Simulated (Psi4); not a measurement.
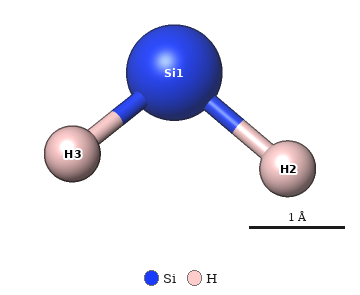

Figure 1. The structure as given in the input (ball-and-stick view, seen at a tilt; atoms are numbered from 1 in the order of the input). Bond lengths as drawn: H–Si 1.52 to 1.58 Å.

# Geometry relaxation of SiH2

- system: SiH2, SMILES [SiH2]
- method: B3LYP/cc-pVDZ, RKS, dispersion D3(BJ) (Psi4 1.11)

The atoms were displaced at random from an optimised geometry.

## Input file (h2si_ase.py)
```python
import numpy as np
from ase.calculators.psi4 import Psi4
from ase.io import read
from ase.optimize import FIRE

atoms = read('h2si.xyz')
calc = Psi4(atoms=atoms, method='b3lyp-d3bj2b', basis='cc-pVDZ', memory='1600MB', num_threads=1, charge=0, multiplicity=1, label='calc')
atoms.calc = calc

opt = FIRE(atoms)
done = opt.run(fmax=0.02, steps=40)
print('converged:', done)
for s, p in zip(atoms.symbols, atoms.positions):
    print(f'{s:2s} {p[0]:12.6f} {p[1]:12.6f} {p[2]:12.6f}')
```

## File h2si.xyz
```
3
H2Si
Si    -0.406801     0.462656    -0.253642
H      0.942779     0.606715     0.561734
H     -0.369887    -1.049502    -0.365072
```

Hardware: 1 thread of Intel Xeon (Sapphire Rapids), 64 GiB of memory available, shared host.

Run as:
```bash
python h2si_ase.py
```

## Log
```
gradient() will perform analytic gradient computation.

   => Loading Basis Set <=

    Name: CC-PVDZ
    Role: ORBITAL
    Keyword: BASIS

   => B3LYP-D3(BJ): Empirical Dispersion <=

        s6 =       1.000000
        s8 =       1.988900
        a1 =       0.398100
        a2 =       4.421100

         ---------------------------------------------------------
                                   SCF
                              RKS Reference
                        1 Threads,   1525 MiB Core
         ---------------------------------------------------------

  ==> Geometry <==

    Molecular point group: c1
    Full point group: C1

    Geometry (in Angstrom), charge = 0, multiplicity = 1:

       Center              X                  Y                   Z               Mass
    ------------   -----------------  -----------------  -----------------  -----------------
         SI          -0.047111713611     0.049705602436    -0.023635462034    27.976926534650
         H            1.273500133509     0.107713613973     0.766921193273     1.007825032230
         H            0.034307182720    -1.487526521213    -0.110807717421     1.007825032230

  Running in c1 symmetry.

  Rotational constants: A =      7.71512  B =      6.89643  C =      3.64142 [cm^-1]
  Rotational constants: A = 231293.45811  B = 206749.68725  C = 109166.98648 [MHz]
  Nuclear repulsion =    9.855118537688345

  Charge       = 0
  Multiplicity = 1
  Electrons    = 16
  Nalpha       = 8
  Nbeta        = 8

  ==> Algorithm <==

  SCF Algorithm Type is DF.
  DIIS enabled.
  MOM disabled.
  Fractional occupation disabled.
  Guess Type is SAD.
  Energy threshold   = 1.00e-08
  Density threshold  = 1.00e-08
  Integral threshold = 1.00e-12

  ==> Primary Basis <==

  Basis Set: CC-PVDZ
    Blend: CC-PVDZ
    Number of shells: 14
    Number of basis functions: 28
    Number of Cartesian functions: 29
    Spherical Harmonics?: true
    Max angular momentum: 2

  ==> DFT Potential <==

   => LibXC <=

    Version 7.1.2

   => Composite Functional: B3LYP-D3BJ2B <=

    B3LYP-d3bj2b Hyb-GGA Exchange-Correlation Functional

    Deriv               =              1
    GGA                 =           TRUE
    Meta                =          FALSE

    Exchange Hybrid     =           TRUE
    MP2 Hybrid          =          FALSE

   => Exchange Functionals <=

    0.0800   Slater exchange
    0.7200         Becke 88

   => Exact (HF) Exchange <=

    0.2000               HF

   => Correlation Functionals <=

    0.1900   Vosko, Wilk & Nusair (VWN5_RPA)
    0.8100   Lee, Yang & Parr

   => LibXC Density Thresholds  <==

    XC_HYB_GGA_XC_B3LYP:  1.00E-15

   => Molecular Quadrature <=

    Radial Scheme          =       TREUTLER
    Pruning Scheme         =           NONE
    Nuclear Scheme         =       TREUTLER

    Blocking Scheme        =         OCTREE
    BS radius alpha        =              1
    Pruning alpha          =              1
    Radial Points          =             75
    Spherical Points       =            302
    Total Points           =          65226
    Total Blocks           =            537
    Max Points             =            256
    Max Functions          =             28
    Weights Tolerance      =       1.00E-15

   => Loading Basis Set <=

    Name: (CC-PVDZ AUX)
    Role: JKFIT
    Keyword: DF_BASIS_SCF

  ==> Integral Setup <==

  DFHelper Memory: AOs need 0.001 GiB; user supplied 1.064 GiB.
  SCF_SUBTYPE=INCORE selected. In-core MEM_DF algorithm will be used.
  Using in-core AOs.

  ==> MemDFJK: Density-Fitted J/K Matrices <==

    J tasked:                   Yes
    K tasked:                   Yes
    wK tasked:                   No
    Memory [MiB]:              1089
    Algorithm:                 Core
    Schwarz Cutoff:           1E-12
    Mask sparsity (%):       0.0000
    Fitting Condition:        1E-10

   => Auxiliary Basis Set <=

  Basis Set: (CC-PVDZ AUX)
    Blend: CC-PVDZ-JKFIT
    Number of shells: 54
    Number of basis functions: 158
    Number of Cartesian functions: 180
    Spherical Harmonics?: true
    Max angular momentum: 3

  Cached 100.0% of DFT collocation blocks in 0.053 [GiB].

  Minimum eigenvalue in the overlap matrix is 2.2549333924E-02.
  Reciprocal condition number of the overlap matrix is 6.5911071121E-03.
    Using symmetric orthogonalization.

  ==> Pre-Iterations <==

  SCF Guess: Superposition of Atomic Densities via on-the-fly atomic UHF (no occupation information).

   -------------------------
    Irrep   Nso     Nmo
   -------------------------
     A         28      28
   -------------------------
    Total      28      28
   -------------------------

  ==> Iterations <==

                           Total Energy        Delta E     RMS |[F,P]|

   @DF-RKS iter SAD:  -290.25215625533303   -2.90252e+02   0.00000e+00
   @DF-RKS iter   1:  -290.61384954206136   -3.61693e-01   4.84595e-03 DIIS/ADIIS
   @DF-RKS iter   2:  -290.62908059603194   -1.52311e-02   1.97546e-03 DIIS/ADIIS
   @DF-RKS iter   3:  -290.63177012717472   -2.68953e-03   1.55664e-04 DIIS/ADIIS
   @DF-RKS iter   4:  -290.63178567121503   -1.55440e-05   3.27349e-05 DIIS
   @DF-RKS iter   5:  -290.63178649908508   -8.27870e-07   4.38786e-06 DIIS
   @DF-RKS iter   6:  -290.63178651675651   -1.76714e-08   1.24331e-07 DIIS
   @DF-RKS iter   7:  -290.63178651677060   -1.40972e-11   2.10047e-08 DIIS
   @DF-RKS iter   8:  -290.63178651677106   -4.54747e-13   7.53316e-09 DIIS
  Energy and wave function converged.

  ==> Post-Iterations <==

   Electrons on quadrature grid:
      Ntotal   =   16.0000051322 ; deviation = 5.132e-06

    Orbital Energies [Eh]
    ---------------------

    Doubly Occupied:

       1A    -66.162163     2A     -5.304713     3A     -3.669128
       4A     -3.660360     5A     -3.657642     6A     -0.506742
       7A     -0.325607     8A     -0.243611

    Virtual:

       9A     -0.119443    10A      0.033479    11A      0.075822
      12A      0.249292    13A      0.273264    14A      0.307044
      15A      0.312287    16A      0.347308    17A      0.349328
      18A      0.354356    19A      0.437276    20A      0.493317
      21A      0.650008    22A      0.809360    23A      1.326184
      24A      1.376191    25A      1.452954    26A      1.541386
      27A      1.880367    28A      1.902087

    Final Occupation by Irrep:
              A
    DOCC [     8 ]
    NA   [     8 ]
    NB   [     8 ]

  @DF-RKS Final Energy:  -290.63178651677106

   => Energetics <=

    Nuclear Repulsion Energy =              9.8551185376883446
    One-Electron Energy =                -421.5100589693149686
    Two-Electron Energy =                 138.4178483859897142
    DFT Exchange-Correlation Energy =     -17.3930568889244341
    Empirical Dispersion Energy =          -0.0016375822096685
    VV10 Nonlocal Energy =                  0.0000000000000000
    Total Energy =                       -290.6317865167710579

Computation Completed

Properties will be evaluated at   0.000000,   0.000000,   0.000000 [a0]

Properties computed using the SCF density matrix

 Multipole Moments:

 ------------------------------------------------------------------------------------
     Multipole            Electronic (a.u.)      Nuclear  (a.u.)        Total (a.u.)
 ------------------------------------------------------------------------------------

 L = 1.  Multiply by 2.5417464519 to convert [e a0] to [Debye]
 Dipole X            :         -1.1853796            1.2250023            0.0396227
 Dipole Y            :          1.2521905           -1.2924488           -0.0402584
 Dipole Z            :         -0.5945564            0.6145711            0.0200147
 Magnitude           :                                                    0.0599273

 ------------------------------------------------------------------------------------

	total time  =          1 seconds =       0.02 minutes

         ------------------------------------------------------------
                                   SCF GRAD
         ------------------------------------------------------------

  ==> Geometry <==

    Molecular point group: c1
    Full point group: C1

    Geometry (in Angstrom), charge = 0, multiplicity = 1:

       Center              X                  Y                   Z               Mass
    ------------   -----------------  -----------------  -----------------  -----------------
         SI          -0.047111713611     0.049705602436    -0.023635462034    27.976926534650
         H            1.273500133509     0.107713613973     0.766921193273     1.007825032230
         H            0.034307182720    -1.487526521213    -0.110807717421     1.007825032230

  Nuclear repulsion =    9.855118537688345

  ==> Basis Set <==

  Basis Set: CC-PVDZ
    Blend: CC-PVDZ
    Number of shells: 14
    Number of basis functions: 28
    Number of Cartesian functions: 29
    Spherical Harmonics?: true
    Max angular momentum: 2

  ==> DFJKGrad: Density-Fitted SCF Gradients <==

    Gradient:                    1
    J tasked:                  Yes
    K tasked:                  Yes
    wK tasked:                  No
    Integrals threads:           1
    Memory [MiB]:             1144
    Schwarz Cutoff:          1E-12
    Fitting Condition:       1E-10

   => Auxiliary Basis Set <=

  Basis Set: (CC-PVDZ AUX)
    Blend: CC-PVDZ-JKFIT
    Number of shells: 54
    Number of basis functions: 158
    Number of Cartesian functions: 180
    Spherical Harmonics?: true
    Max angular momentum: 3

  ==> DFT Potential <==

   => LibXC <=

    Version 7.1.2

   => Composite Functional: B3LYP-D3BJ2B <=

    B3LYP-d3bj2b Hyb-GGA Exchange-Correlation Functional

    Deriv               =              1
    GGA                 =           TRUE
    Meta                =          FALSE

    Exchange Hybrid     =           TRUE
    MP2 Hybrid          =          FALSE

   => Exchange Functionals <=

    0.0800   Slater exchange
    0.7200         Becke 88

   => Exact (HF) Exchange <=

    0.2000               HF

   => Correlation Functionals <=

    0.1900   Vosko, Wilk & Nusair (VWN5_RPA)
    0.8100   Lee, Yang & Parr

   => LibXC Density Thresholds  <==

    XC_HYB_GGA_XC_B3LYP:  1.00E-15

   => Molecular Quadrature <=

    Radial Scheme          =       TREUTLER
    Pruning Scheme         =           NONE
    Nuclear Scheme         =       TREUTLER

    Blocking Scheme        =         OCTREE
    BS radius alpha        =              1
    Pruning alpha          =              1
    Radial Points          =             75
    Spherical Points       =            302
    Total Points           =          65226
    Total Blocks           =            537
    Max Points             =            256
    Max Functions          =             28
    Weights Tolerance      =       1.00E-15

  -Total Gradient:
     Atom            X                  Y                   Z
    ------   -----------------  -----------------  -----------------
       1        0.000087091769     0.000332162884     0.000081097721
       2       -0.000228341362    -0.000162410819    -0.000150133028
       3        0.000140108895    -0.000168285936     0.000068486196

	total time  =          0 seconds =       0.00 minutes
```

## Trajectory as extended XYZ (Å, eV, eV/Å), 19 frames, from step=0 to step=18
```
3
Properties=species:S:1:pos:R:3:forces:R:3 step=0 energy=-7908.46169
Si   -0.4068    0.4627   -0.2536    0.2505   0.6362   0.2051
H     0.9428    0.6067    0.5617   -0.4646  -0.2797  -0.3010
H    -0.3699   -1.0495   -0.3651    0.2140  -0.3565   0.0958
3
Properties=species:S:1:pos:R:3:forces:R:3 step=1 energy=-7908.47108
Si   -0.4065    0.4633   -0.2534    0.1695   0.4561   0.1410
H     0.9359    0.5982    0.5569   -0.3669  -0.2551  -0.2407
H    -0.3700   -1.0588   -0.3660    0.1973  -0.2010   0.0996
3
Properties=species:S:1:pos:R:3:forces:R:3 step=2 energy=-7908.48117
Si   -0.4061    0.4644   -0.2531    0.0183   0.1703   0.0259
H     0.9238    0.5830    0.5483   -0.1858  -0.2115  -0.1292
H    -0.3696   -1.0741   -0.3671    0.1675   0.0412   0.1033
3
Properties=species:S:1:pos:R:3:forces:R:3 step=3 energy=-7908.48428
Si   -0.4057    0.4656   -0.2527   -0.1653  -0.1117  -0.1082
H     0.9100    0.5640    0.5385    0.0370  -0.1568   0.0082
H    -0.3670   -1.0894   -0.3669    0.1283   0.2685   0.1000
3
Properties=species:S:1:pos:R:3:forces:R:3 step=4 energy=-7908.48471
Si   -0.4058    0.4656   -0.2528   -0.1567  -0.1002  -0.1021
H     0.9104    0.5639    0.5387    0.0298  -0.1554   0.0040
H    -0.3664   -1.0885   -0.3664    0.1270   0.2556   0.0981
3
Properties=species:S:1:pos:R:3:forces:R:3 step=5 energy=-7908.48550
Si   -0.4058    0.4656   -0.2528   -0.1403  -0.0780  -0.0903
H     0.9113    0.5636    0.5392    0.0159  -0.1526  -0.0040
H    -0.3650   -1.0867   -0.3654    0.1244   0.2306   0.0943
3
Properties=species:S:1:pos:R:3:forces:R:3 step=6 energy=-7908.48653
Si   -0.4060    0.4655   -0.2529   -0.1173  -0.0466  -0.0738
H     0.9126    0.5631    0.5399   -0.0031  -0.1482  -0.0149
H    -0.3630   -1.0842   -0.3640    0.1205   0.1948   0.0888
3
Properties=species:S:1:pos:R:3:forces:R:3 step=7 energy=-7908.48762
Si   -0.4061    0.4654   -0.2530   -0.0898  -0.0085  -0.0541
H     0.9140    0.5622    0.5407   -0.0254  -0.1420  -0.0276
H    -0.3604   -1.0811   -0.3622    0.1152   0.1506   0.0818
3
Properties=species:S:1:pos:R:3:forces:R:3 step=8 energy=-7908.48867
Si   -0.4063    0.4653   -0.2531   -0.0603   0.0325  -0.0330
H     0.9156    0.5609    0.5415   -0.0482  -0.1340  -0.0405
H    -0.3574   -1.0777   -0.3601    0.1085   0.1015   0.0735
3
Properties=species:S:1:pos:R:3:forces:R:3 step=9 energy=-7908.48959
Si   -0.4064    0.4653   -0.2532   -0.0319   0.0715  -0.0126
H     0.9170    0.5591    0.5422   -0.0685  -0.1237  -0.0516
H    -0.3539   -1.0744   -0.3577    0.1003   0.0522   0.0643
3
Properties=species:S:1:pos:R:3:forces:R:3 step=10 energy=-7908.49039
Si   -0.4066    0.4653   -0.2533   -0.0074   0.1026   0.0046
H     0.9180    0.5565    0.5426   -0.0831  -0.1110  -0.0592
H    -0.3501   -1.0714   -0.3553    0.0905   0.0084   0.0546
3
Properties=species:S:1:pos:R:3:forces:R:3 step=11 energy=-7908.49119
Si   -0.4068    0.4653   -0.2534    0.0123   0.1224   0.0181
H     0.9187    0.5528    0.5426   -0.0900  -0.0946  -0.0619
H    -0.3459   -1.0689   -0.3525    0.0778  -0.0278   0.0438
3
Properties=species:S:1:pos:R:3:forces:R:3 step=12 energy=-7908.49204
Si   -0.4070    0.4654   -0.2535    0.0239   0.1234   0.0251
H     0.9186    0.5477    0.5421   -0.0856  -0.0741  -0.0574
H    -0.3412   -1.0674   -0.3496    0.0617  -0.0493   0.0323
3
Properties=species:S:1:pos:R:3:forces:R:3 step=13 energy=-7908.49292
Si   -0.4071    0.4657   -0.2536    0.0251   0.1000   0.0238
H     0.9177    0.5412    0.5410   -0.0670  -0.0496  -0.0442
H    -0.3362   -1.0672   -0.3466    0.0420  -0.0505   0.0205
3
Properties=species:S:1:pos:R:3:forces:R:3 step=14 energy=-7908.49363
Si   -0.4072    0.4660   -0.2536    0.0144   0.0501   0.0130
H     0.9158    0.5333    0.5392   -0.0329  -0.0215  -0.0215
H    -0.3311   -1.0685   -0.3437    0.0186  -0.0286   0.0085
3
Properties=species:S:1:pos:R:3:forces:R:3 step=15 energy=-7908.49379
Si   -0.4073    0.4664   -0.2536   -0.0071  -0.0225  -0.0062
H     0.9131    0.5241    0.5368    0.0150   0.0090   0.0097
H    -0.3259   -1.0712   -0.3408   -0.0079   0.0134  -0.0035
3
Properties=species:S:1:pos:R:3:forces:R:3 step=16 energy=-7908.49379
Si   -0.4073    0.4664   -0.2536   -0.0066  -0.0215  -0.0059
H     0.9131    0.5242    0.5368    0.0145   0.0089   0.0094
H    -0.3259   -1.0711   -0.3408   -0.0078   0.0126  -0.0035
3
Properties=species:S:1:pos:R:3:forces:R:3 step=17 energy=-7908.49379
Si   -0.4073    0.4664   -0.2536   -0.0058  -0.0197  -0.0052
H     0.9132    0.5243    0.5369    0.0134   0.0087   0.0087
H    -0.3259   -1.0710   -0.3408   -0.0075   0.0110  -0.0035
3
Properties=species:S:1:pos:R:3:forces:R:3 step=18 energy=-7908.49380
Si   -0.4073    0.4664   -0.2536   -0.0045  -0.0171  -0.0042
H     0.9133    0.5244    0.5369    0.0117   0.0083   0.0077
H    -0.3259   -1.0708   -0.3408   -0.0072   0.0086  -0.0035
```

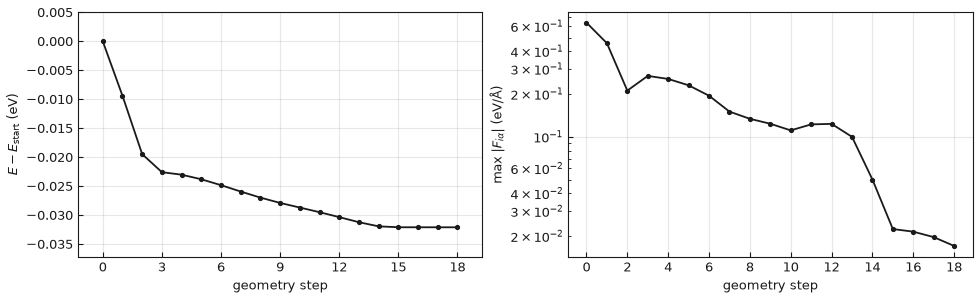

Figure 2. Progress of the relaxation, step by step (steps are counted from 0).

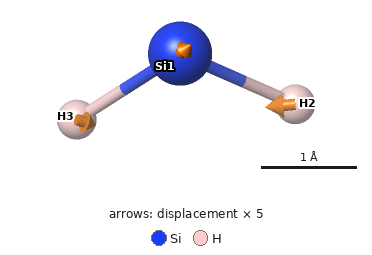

Figure 3. The starting structure with the displacements as orange arrows, magnified 5 times (ball-and-stick view, seen at a tilt). The two geometries are laid on each other by the best rigid fit. The atom that moves furthest after the best rigid fit is H2 (0.064 Å). By element the largest moves are H 0.064 Å, Si 0.037 Å. Among the contacts that change: Si1–H2 1.583 → 1.540 Å, Si1–H3 1.517 → 1.542 Å. Among the angles that change: H2–Si1–H3 96.2° → 91.2°. The energy falls by 0.032 eV in 18 geometry steps. The largest force component goes from 0.64 to 0.017 eV/Å. (Atoms are counted from 1 in the order of the input.)

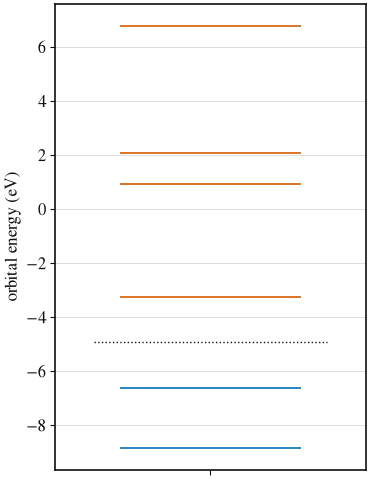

Figure 4. Orbital energies near the frontier; the dotted line parts filled from empty levels, and levels within 0.02 eV of each other stand side by side. Highest filled −6.63 eV, lowest empty −3.25 eV, 3.38 eV apart.

## Key numbers

```tsv
quantity	value
outcome	converged
total energy	−290.631787 hartree
dispersion energy	−0.001638 hartree
basis functions	28
HOMO	−6.63 eV
LUMO	−3.25 eV
dipole moment	0.15 D
wall time	27 s
peak memory	0.47 GiB
```
